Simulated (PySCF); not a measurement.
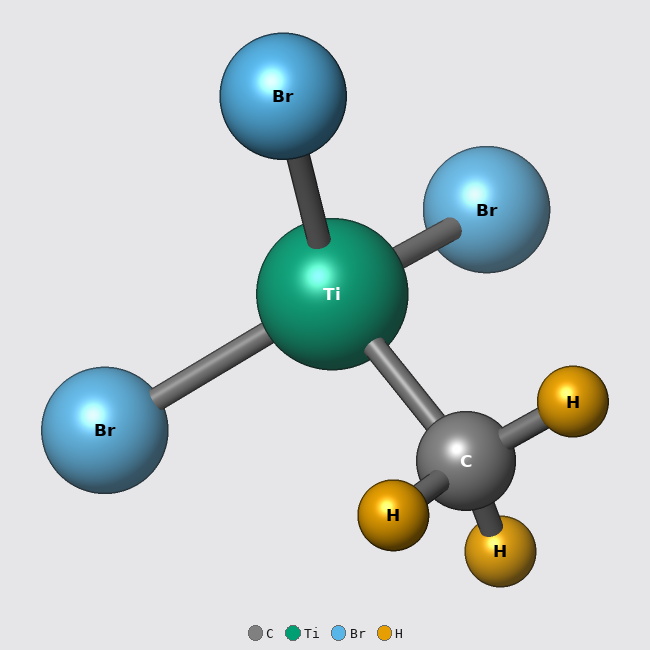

The picture shows a molecular structure as a ball-and-stick model.

The species is neutral and a spin singlet.

**Which formula does it have?**

CH3Br3Ti, 8 atoms: 1 carbon, 3 hydrogen, 3 bromine and 1 titanium.

**Write the SMILES.**

[CH3][Ti]([Br])([Br])[Br]

**Count the bonded pairs by element.**

3 Br–Ti, 3 C–H, 1 C–Ti.

The parts below concern this one geometry. Atoms keep their numbers from picture to picture. The geometry was computed by an optimisation with PBE0-D3(BJ)/def2-SVP. No frequency run is at hand to confirm it as a minimum.

Levels of theory compared

No frequency run is at hand to confirm it as a minimum. Program: PySCF 2.14.0.

Compare dipole (D) at these levels: B97-2/pcSseg-1; BHandHLYP/pcSseg-1; CAM-B3LYP/pcSseg-1; LC-wPBE/pcSseg-1; PBE0/6-31G; PBE0/6-31G*; PBE0/STO-3G; PBE0/cc-pVDZ; PBE0/def2-SVP; PBE0/def2-TZVP; WP04/pcSseg-1; ωB97X-D/pcSseg-1.

```
             level  dipole (D)
    B97-2/pcSseg-1        1.57
BHandHLYP/pcSseg-1        1.78
CAM-B3LYP/pcSseg-1        1.60
  LC-wPBE/pcSseg-1        1.80
        PBE0/6-31G        1.93
       PBE0/6-31G*        1.69
       PBE0/STO-3G        0.31
      PBE0/cc-pVDZ        1.62
     PBE0/def2-SVP        1.55
    PBE0/def2-TZVP        1.50
     WP04/pcSseg-1        1.57
  ωB97X-D/pcSseg-1        1.68
```

Charges

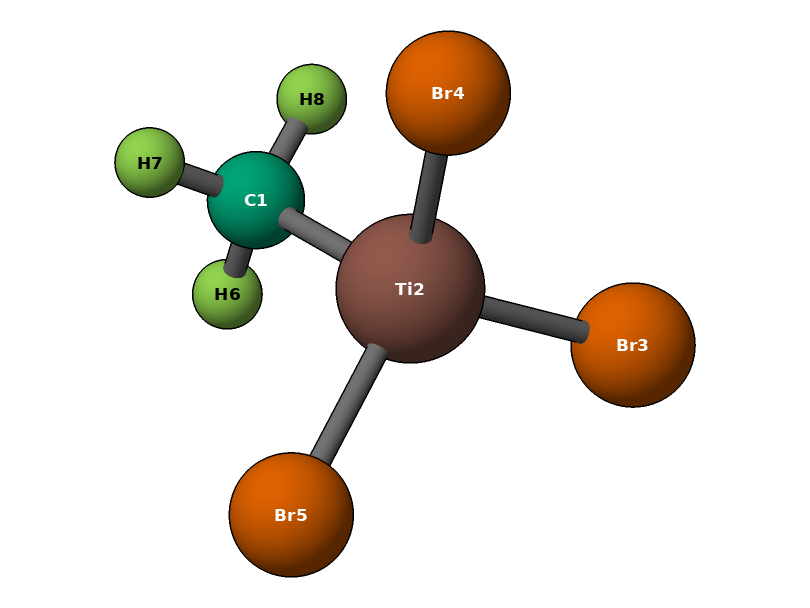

The questions are on Mulliken charges. No frequency run is at hand to confirm it as a minimum. Level of theory: PBE0/6-31G, gas phase (PySCF 2.14.0).

List the Mulliken charges.

```tsv
atom	value (e)
C1	−0.80
Ti2	0.14
Br3	−0.02
Br4	−0.03
Br5	−0.03
H6	0.25
H7	0.24
H8	0.24
```

Bond orders

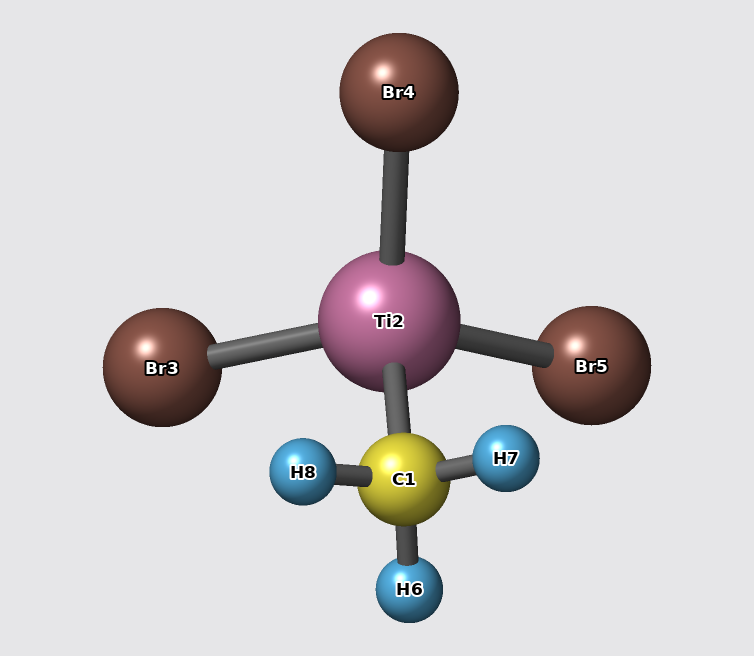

The thickness of each stick grows with its Mayer bond order. No frequency run is at hand to confirm it as a minimum. Level of theory: PBE0/def2-TZVP (PySCF 2.14.0).

List the Mayer bond orders of C1–Ti2, C1–H6, C1–H7, C1–H8, Ti2–Br3, Ti2–Br4, Ti2–Br5. Atoms whose distances differ by more than 0.02 Å in this geometry are listed apart.

| bond | Mayer order | length (Å) |
| --- | --- | --- |
| C1–Ti2 | 1.05 | 2.009 |
| C1–H6 | 0.93 | 1.103 |
| C1–H7 | 0.93 | 1.102 |
| C1–H8 | 0.93 | 1.102 |
| Ti2–Br3 | 1.19 | 2.315 |
| Ti2–Br4 | 1.18 | 2.322 |
| Ti2–Br5 | 1.19 | 2.318 |

Mulliken values depend strongly on the basis set and can even reverse the polarity of a bond.

Timing: 13 timed runs behind this (inputs of 8 atoms) needed 9.6 s to 2.9 min of wall time each (median 36 s), on one thread of Arm Neoverse V1. For example: PBE0/STO-3G NMR shielding, 9.6 s; PBE0/def2-SVP NMR shielding, 27 s; B97-2/pcSseg-1 NMR shielding, 35 s; BHandHLYP/pcSseg-1 NMR shielding, 38 s; PBE0/def2-TZVP NMR shielding, 57 s; PBE0-D3(BJ)/def2-SVP geometry optimisation, 2.9 min. The times give a sense of scale, and aren't a controlled comparison. The hosts were shared with other jobs.
